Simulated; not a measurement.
Run report: GeH$_{4}$O$_{3}$, geometry relaxation (part 1 of 2)

System: GeH$_{4}$O$_{3}$.
Method: RKS r2SCAN-D4/def2-mTZVP.

The input holds or restrains some coordinates. It belongs to a series of runs on one base structure; here: pulled along the bonds that form and break, towards end B. Figures and captions count atoms from 1; the log counts them from 0 in places.

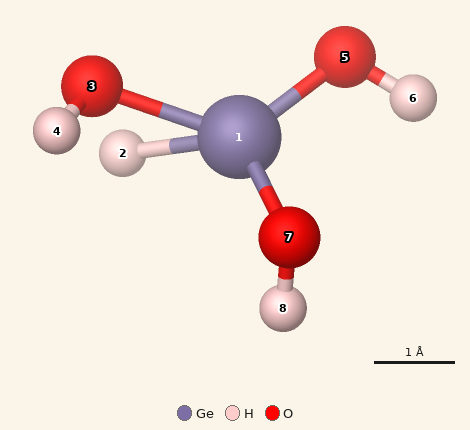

*The structure as given in the input (ball-and-stick view, seen at a tilt; atoms are numbered from 1 in the order of the input). Sticks mark near contacts.*

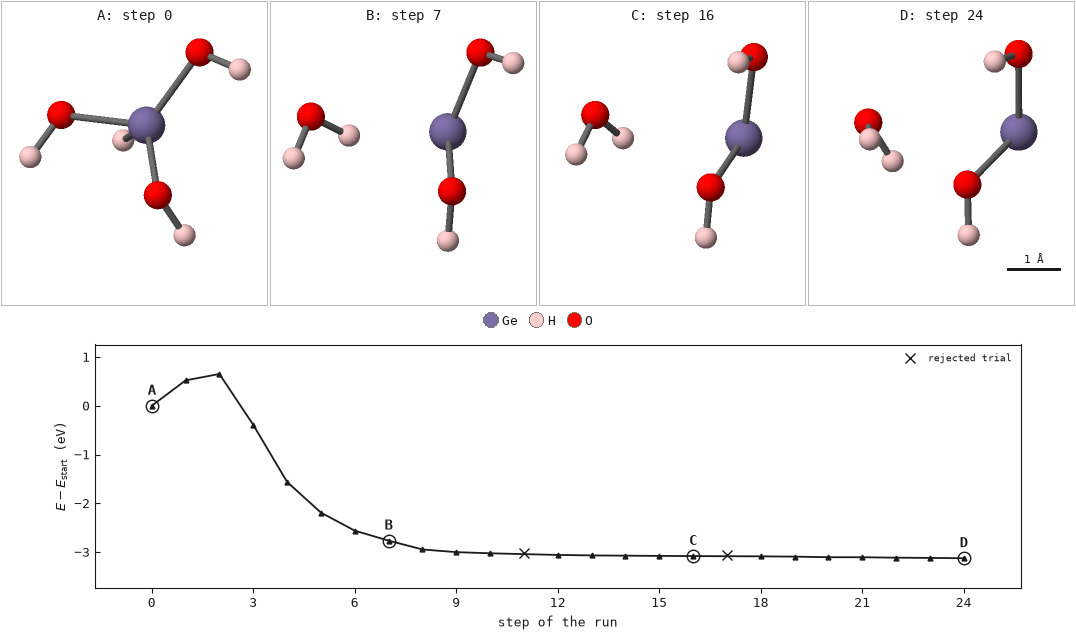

*Frames of the restrained relaxation (ball-and-stick view, seen at a tilt) above the curves, on which the letters mark them (the first geometry is step 0 here and step 1 in the log).*

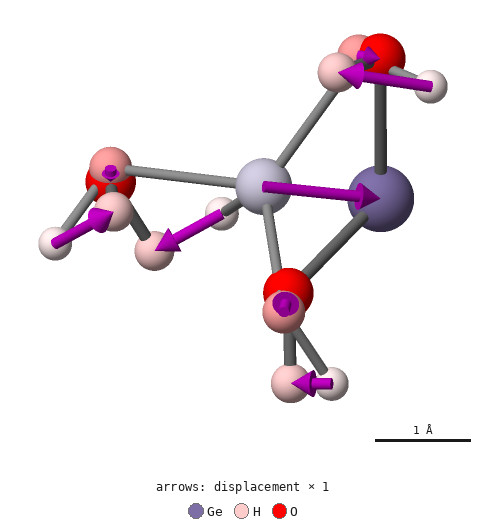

*Start (faint) and end (solid) with the displacements as pink arrows, at true length (ball-and-stick view, seen at a tilt). The two geometries are laid on each other by the best rigid fit.*

The largest move after the best rigid fit is that of Ge1, 1.31 Å. By element the largest moves are Ge 1.31 Å, H 1.06 Å, O 0.43 Å. Distances before and after: Ge1–H2 1.750 → 2.760 Å, Ge1–O3 1.970 → 2.959 Å, H2–O3 1.380 → 0.984 Å, Ge1–O7 1.769 → 1.833 Å. New bonds form: H2–O3 (1.38 → 0.98 Å). Bonds break: Ge1–H2 (1.75 → 2.76 Å), Ge1–O3 (1.97 → 2.96 Å). Among the angles that change: O5–Ge1–O7 109.5° → 94.6°, Ge1–O7–H8 109.5° → 113.3°, Ge1–O5–H6 109.5° → 111.6°. After 24 geometry steps the energy has fallen by 3.127 eV. Largest force component: 4.1 eV/Å at the start, 0.66 eV/Å at the end. The line search rejected the trial steps at points 11, 17 (counted from 0) and went back. (Atoms are counted from 1 in the order of the input.)

The input that produced these results follows, with the program's output.

## Input
```yaml
crystal:
  periodic: [false, false, false]
  atoms:
    - { symbol: Ge, position_ang: [0.0, 0.0, 0.0] }
    - { symbol: H, position_ang: [0.9237, 0.0, 1.4863] }
    - { symbol: O, position_ang: [1.9022, 0.0, 0.5126] }
    - { symbol: H, position_ang: [2.2186, -0.9521, 0.3959] }
    - { symbol: O, position_ang: [-0.8337, 1.4443, -0.5894] }
    - { symbol: H, position_ang: [-1.7915, 1.2136, -0.8118] }
    - { symbol: O, position_ang: [-0.8337, -1.4443, -0.5894] }
    - { symbol: H, position_ang: [-1.2883, -1.91, 0.183] }
basis:
  gaussian: { orbitals: def2-mTZVP }
hamiltonian:
  xc: r2scan
  dispersion: d4
relax:
  f_tol: 0.15
  max_steps: 25
  restrain:
    - { distance: [1, 2], at: 1.01, k: 30.0 }
    - { distance: [0, 1], at: 2.75, k: 30.0 }
    - { distance: [0, 2], at: 2.97, k: 30.0 }
```

Run as:
```bash
dft run input.yaml --threads 4 --pin off --max-ram 5120MiB --backend cpu --events-out ev --progress --plain --runs-dir out
```

## What the program printed
```
The last accepted step is kept in [file] (removed where the run ends without a failure and the disk answers)
Engine: dft, x86_64-unknown-linux-gnu
Functional definition: r2SCAN
  parameter k0 = 0.174
  parameter k1 = 0.065
  parameter a1 = 4.9479
  exchange = r2scan_x(k0 = k0, k1 = k1, a1 = a1)
  correlation = r2scan_c
975 factors; their error is unknown
mean field evaluation 1: about -62706.4826 eV, gradient 9.8e1 eV
mean field evaluation 2: about -62640.7159 eV, gradient 2.0e2 eV
mean field evaluation 4: about -62720.5739 eV, gradient 2.6e1 eV
mean field evaluation 8: about -62721.8616 eV, gradient 1.9e-1 eV
mean field evaluation 16: about -62721.8378 eV, gradient 6.0e-4 eV
mean field -62721.83779627 eV, -2304.9850246242 hartree, gradient 2.5e-5 eV, S^2 0.000000; 0 other end points of the search recorded, 0 dependent functions left out
the calculation of the forces begins
reference -62721.83780559 eV, -2304.9850249667 hartree; 30, 30 occupied and 90, 90 virtual orbitals, 975 factors
relax step   1: F+E_penalty+E_count = -62721.86791432 eV  Δ(F+E_penalty+E_count) = +0.000e0 eV  max|allowed force component| = 4.142e0 eV/Å  E_restraint = 32.05807425 eV  max|allowed force component, restraints' pulls added| = 4.581e1 eV/Å  Δτ_max = 0.0000 Å  (30 SCF iters, accepted)
  distance H 1 - O 2 = 1.3804 Å
  distance Ge 0 - H 1 = 1.7499 Å
  distance Ge 0 - O 2 = 1.9701 Å
these checks for a lower state are left out or cut short: starts, cluster_reference, orbital_swaps, neighbouring_geometries, increment
975 factors; their error is unknown
mean field -62721.31429141 eV, -2304.9657861756 hartree, gradient 2.6e-5 eV, S^2 0.000000; 0 other end points of the search recorded, 0 dependent functions left out
[... from here on the field's lines of each further geometry are left out, up to the last ...]
relax step   2: F+E_penalty+E_count = -62721.34707521 eV  Δ(F+E_penalty+E_count) = +5.208e-1 eV  max|allowed force component| = 5.464e0 eV/Å  E_restraint = 16.72253516 eV  max|allowed force component, restraints' pulls added| = 3.050e1 eV/Å  Δτ_max = 0.1950 Å  (38 SCF iters, accepted)
relax step   3: F+E_penalty+E_count = -62721.21607618 eV  Δ(F+E_penalty+E_count) = +1.310e-1 eV  max|allowed force component| = 5.779e0 eV/Å  E_restraint = 5.59350527 eV  max|allowed force component, restraints' pulls added| = 1.529e1 eV/Å  Δτ_max = 0.1949 Å  (40 SCF iters, accepted)
relax step   4: F+E_penalty+E_count = -62722.25862038 eV  Δ(F+E_penalty+E_count) = -1.043e0 eV  max|allowed force component| = 4.551e0 eV/Å  E_restraint = 0.81288062 eV  max|allowed force component, restraints' pulls added| = 5.527e0 eV/Å  Δτ_max = 0.1949 Å  (38 SCF iters, accepted)
relax step   5: F+E_penalty+E_count = -62723.42935282 eV  Δ(F+E_penalty+E_count) = -1.171e0 eV  max|allowed force component| = 1.921e0 eV/Å  E_restraint = 0.03499444 eV  max|allowed force component, restraints' pulls added| = 1.921e0 eV/Å  Δτ_max = 0.1947 Å  (39 SCF iters, accepted)
relax step   6: F+E_penalty+E_count = -62724.05839827 eV  Δ(F+E_penalty+E_count) = -6.290e-1 eV  max|allowed force component| = 1.908e0 eV/Å  E_restraint = 0.00630997 eV  max|allowed force component, restraints' pulls added| = 1.908e0 eV/Å  Δτ_max = 0.1948 Å  (37 SCF iters, accepted)
relax step   7: F+E_penalty+E_count = -62724.42891691 eV  Δ(F+E_penalty+E_count) = -3.705e-1 eV  max|allowed force component| = 2.297e0 eV/Å  E_restraint = 0.01794693 eV  max|allowed force component, restraints' pulls added| = 2.297e0 eV/Å  Δτ_max = 0.1960 Å  (37 SCF iters, accepted)
relax step   8: F+E_penalty+E_count = -62724.63338638 eV  Δ(F+E_penalty+E_count) = -2.045e-1 eV  max|allowed force component| = 1.470e0 eV/Å  E_restraint = 0.01359118 eV  max|allowed force component, restraints' pulls added| = 1.470e0 eV/Å  Δτ_max = 0.1172 Å  (31 SCF iters, accepted)
relax step   9: F+E_penalty+E_count = -62724.81450955 eV  Δ(F+E_penalty+E_count) = -1.811e-1 eV  max|allowed force component| = 6.421e-1 eV/Å  E_restraint = 0.01283670 eV  max|allowed force component, restraints' pulls added| = 5.615e-1 eV/Å  Δτ_max = 0.2000 Å  (36 SCF iters, accepted)
relax step  10: F+E_penalty+E_count = -62724.86952905 eV  Δ(F+E_penalty+E_count) = -5.502e-2 eV  max|allowed force component| = 6.581e-1 eV/Å  E_restraint = 0.00989836 eV  max|allowed force component, restraints' pulls added| = 4.214e-1 eV/Å  Δτ_max = 0.2000 Å  (36 SCF iters, accepted)
relax step  11: F+E_penalty+E_count = -62724.89326037 eV  Δ(F+E_penalty+E_count) = -2.373e-2 eV  max|allowed force component| = 8.002e-1 eV/Å  E_restraint = 0.00969756 eV  max|allowed force component, restraints' pulls added| = 6.728e-1 eV/Å  Δτ_max = 0.1672 Å  (37 SCF iters, accepted)
relax step  12: F+E_penalty+E_count = -62724.88737506 eV  Δ(F+E_penalty+E_count) = +5.885e-3 eV  max|allowed force component| = 1.408e0 eV/Å  E_restraint = 0.01053788 eV  max|allowed force component, restraints' pulls added| = 1.408e0 eV/Å  Δτ_max = 0.1872 Å  (31 SCF iters, rejected (line search))
relax step  13: F+E_penalty+E_count = -62724.92718531 eV  Δ(F+E_penalty+E_count) = -3.392e-2 eV  max|allowed force component| = 7.051e-1 eV/Å  E_restraint = 0.01044944 eV  max|allowed force component, restraints' pulls added| = 1.935e-1 eV/Å  Δτ_max = 0.0910 Å  (32 SCF iters, accepted)
relax step  14: F+E_penalty+E_count = -62724.93680627 eV  Δ(F+E_penalty+E_count) = -9.621e-3 eV  max|allowed force component| = 6.920e-1 eV/Å  E_restraint = 0.01039454 eV  max|allowed force component, restraints' pulls added| = 2.153e-1 eV/Å  Δτ_max = 0.0971 Å  (32 SCF iters, accepted)
relax step  15: F+E_penalty+E_count = -62724.94201127 eV  Δ(F+E_penalty+E_count) = -5.205e-3 eV  max|allowed force component| = 6.743e-1 eV/Å  E_restraint = 0.01042952 eV  max|allowed force component, restraints' pulls added| = 3.948e-1 eV/Å  Δτ_max = 0.1477 Å  (30 SCF iters, accepted)
relax step  16: F+E_penalty+E_count = -62724.94688672 eV  Δ(F+E_penalty+E_count) = -4.875e-3 eV  max|allowed force component| = 6.931e-1 eV/Å  E_restraint = 0.01052953 eV  max|allowed force component, restraints' pulls added| = 2.035e-1 eV/Å  Δτ_max = 0.0686 Å  (30 SCF iters, accepted)
relax step  17: F+E_penalty+E_count = -62724.95071597 eV  Δ(F+E_penalty+E_count) = -3.829e-3 eV  max|allowed force component| = 7.853e-1 eV/Å  E_restraint = 0.01000326 eV  max|allowed force component, restraints' pulls added| = 2.280e-1 eV/Å  Δτ_max = 0.1219 Å  (30 SCF iters, accepted)
relax step  18: F+E_penalty+E_count = -62724.93375424 eV  Δ(F+E_penalty+E_count) = +1.696e-2 eV  max|allowed force component| = 1.351e0 eV/Å  E_restraint = 0.00815976 eV  max|allowed force component, restraints' pulls added| = 1.260e0 eV/Å  Δτ_max = 0.1928 Å  (32 SCF iters, rejected (line search))
relax step  19: F+E_penalty+E_count = -62724.95604047 eV  Δ(F+E_penalty+E_count) = -5.325e-3 eV  max|allowed force component| = 7.531e-1 eV/Å  E_restraint = 0.01065645 eV  max|allowed force component, restraints' pulls added| = 2.149e-1 eV/Å  Δτ_max = 0.0964 Å  (30 SCF iters, accepted)
relax step  20: F+E_penalty+E_count = -62724.96178608 eV  Δ(F+E_penalty+E_count) = -5.746e-3 eV  max|allowed force component| = 6.704e-1 eV/Å  E_restraint = 0.01117586 eV  max|allowed force component, restraints' pulls added| = 3.021e-1 eV/Å  Δτ_max = 0.0969 Å  (30 SCF iters, accepted)
relax step  21: F+E_penalty+E_count = -62724.97373481 eV  Δ(F+E_penalty+E_count) = -1.195e-2 eV  max|allowed force component| = 6.368e-1 eV/Å  E_restraint = 0.01203508 eV  max|allowed force component, restraints' pulls added| = 1.710e-1 eV/Å  Δτ_max = 0.1373 Å  (31 SCF iters, accepted)
relax step  22: F+E_penalty+E_count = -62724.97440640 eV  Δ(F+E_penalty+E_count) = -6.716e-4 eV  max|allowed force component| = 9.409e-1 eV/Å  E_restraint = 0.00944498 eV  max|allowed force component, restraints' pulls added| = 6.804e-1 eV/Å  Δτ_max = 0.1954 Å  (30 SCF iters, accepted)
relax step  23: F+E_penalty+E_count = -62724.98308975 eV  Δ(F+E_penalty+E_count) = -8.683e-3 eV  max|allowed force component| = 7.184e-1 eV/Å  E_restraint = 0.00891738 eV  max|allowed force component, restraints' pulls added| = 2.445e-1 eV/Å  Δτ_max = 0.2000 Å  (32 SCF iters, accepted)
relax step  24: F+E_penalty+E_count = -62724.98808799 eV  Δ(F+E_penalty+E_count) = -4.998e-3 eV  max|allowed force component| = 7.803e-1 eV/Å  E_restraint = 0.01028282 eV  max|allowed force component, restraints' pulls added| = 2.476e-1 eV/Å  Δτ_max = 0.0332 Å  (32 SCF iters, accepted)
the calculation of the forces begins
reference -62724.96334601 eV, -2305.0998864585 hartree; 30, 30 occupied and 90, 90 virtual orbitals, 975 factors
relax step  25: F+E_penalty+E_count = -62724.99470554 eV  Δ(F+E_penalty+E_count) = -6.618e-3 eV  max|allowed force component| = 6.577e-1 eV/Å  E_restraint = 0.01287220 eV  max|allowed force component, restraints' pulls added| = 4.313e-2 eV/Å  Δτ_max = 0.1095 Å  (32 SCF iters, accepted)
  distance H 1 - O 2 = 0.9844 Å
  distance Ge 0 - H 1 = 2.7595 Å
  distance Ge 0 - O 2 = 2.9594 Å
975 factors; their error is unknown
mean field -62724.96333729 eV, -2305.0998861382 hartree, gradient 1.7e-5 eV, S^2 0.000000; 1 other end points of the search recorded, 0 dependent functions left out
the calculation of the forces begins
reference -62724.96334601 eV, -2305.0998864585 hartree; 30, 30 occupied and 90, 90 virtual orbitals, 975 factors
Total energy: -62724.99471425 eV, -2305.1010392204 hartree
Atom 0 at    -1.043631     0.269771     0.749234 Å, force     0.051998     0.053290    -0.066796 eV/Å
Atom 1 at     1.507900    -0.509656     1.454347 Å, force     0.559388     0.304209    -0.507336 eV/Å
Atom 2 at     1.898143    -0.045270     0.679046 Å, force    -0.657672    -0.352869     0.589605 eV/Å
Atom 3 at     1.526391    -0.553527    -0.061468 Å, force     0.043130    -0.007349    -0.017750 eV/Å
Atom 4 at    -1.132716     1.419473    -0.607745 Å, force    -0.008692    -0.030017     0.004248 eV/Å
Atom 5 at    -1.005206     0.975678    -1.462031 Å, force     0.020122     0.004373     0.004983 eV/Å
Atom 6 at    -0.670879    -1.179285    -0.310422 Å, force    -0.030575     0.031418    -0.004511 eV/Å
Atom 7 at    -0.782703    -2.025684     0.146240 Å, force     0.022300    -0.003055    -0.002442 eV/Å
Dipole moment:    -0.197337    -0.594870     0.160399 e Å
```

## Trajectory as extended XYZ (Å, eV, eV/Å), 25 frames, from step=1 to step=25
```
8
Properties=species:S:1:pos:R:3:forces:R:3 step=1 energy=-62721.86791
Ge    0.0000    0.0000    0.0000   -1.0047   0.3756   4.1424
H     0.9237    0.0000    1.4863   -1.3699  -0.0484  -0.1502
O     1.9022    0.0000    0.5126    2.0218  -1.3367  -1.8503
H     2.2186   -0.9521    0.3959   -0.0662   1.2012   0.1927
O    -0.8337    1.4443   -0.5894   -1.3018   0.0980  -1.2803
H    -1.7915    1.2136   -0.8118    1.6475   0.2706   0.1312
O    -0.8337   -1.4443   -0.5894   -0.9649  -1.4079   0.0747
H    -1.2883   -1.9100    0.1830    1.0382   0.8476  -1.2602
8
Properties=species:S:1:pos:R:3:forces:R:3 step=2 energy=-62721.34707
Ge   -0.1666    0.0024   -0.1012    2.3454   0.0939   5.4640
H     1.0455   -0.0004    1.5587    1.1848  -0.3553  -2.5741
O     1.9776   -0.0035    0.5831   -0.2889  -0.4761   0.8242
H     2.2226   -0.9505    0.3972   -0.1122   0.6432   0.6100
O    -0.8542    1.4644   -0.6089   -2.1052   1.8132  -1.9976
H    -1.7892    1.2183   -0.8146    0.3598   0.6816  -0.2993
O    -0.8545   -1.4718   -0.6055   -2.0183  -2.7631  -1.1835
H    -1.2839   -1.9074    0.1784    0.6346   0.3626  -0.8437
8
Properties=species:S:1:pos:R:3:forces:R:3 step=3 energy=-62721.21608
Ge   -0.3399    0.0030   -0.1904    4.8109  -0.4587   5.7792
H     1.2099   -0.0079    1.5763    3.1379  -0.5923  -3.7251
O     2.0539   -0.0044    0.7045   -1.4592  -0.4178   2.6432
H     2.2191   -0.9454    0.4078   -0.5150   0.9406   0.9886
O    -0.8832    1.4939   -0.6350   -2.4198   3.6759  -2.4559
H    -1.7972    1.2305   -0.8219   -1.0482   1.0835  -0.6889
O    -0.8835   -1.5087   -0.6273   -2.7292  -4.0859  -2.1967
H    -1.2817   -1.9094    0.1732    0.2226  -0.1453  -0.3444
```

Run time: the r2SCAN-D4/def2-mTZVP relaxation behind this (8 atoms in its input) took 19 s of wall time on 4 threads of AMD EPYC 9R45 (Zen 5), with a peak memory of 0.19 GiB. The host was shared with other jobs. The program was a development build.
